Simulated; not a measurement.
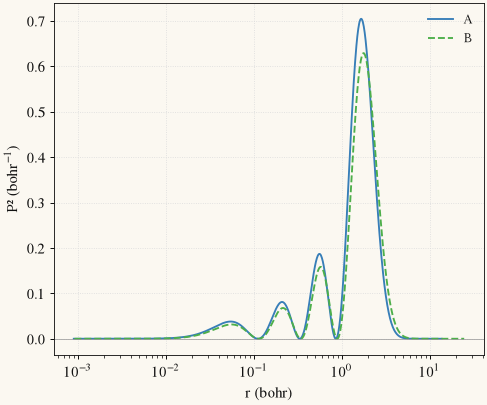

Two nuclei with the same 55 electrons, [Xe] 6s1 (high spin), were computed: Ba⁺; Cs. Theory: scalar-relativistic Kohn-Sham, LDA (Slater exchange, VWN5 correlation), spin-polarised, spherical densities, finite nucleus (computed with the in-house radial solver).

The plot shows P² of the 5p down orbital in both runs (large components where relativistic).

Question: Which curve belongs to which run?

Answer: A is Ba⁺ (⟨r⟩ = 1.91 bohr, eigenvalue −24.4 eV); B is Cs (⟨r⟩ = 2.08 bohr, eigenvalue −13.5 eV). The larger nuclear charge pulls the orbital in.

Of two timed runs behind this, the shorter took 9.8 s of wall time and the longer 15 s, on one thread (processor not recorded).
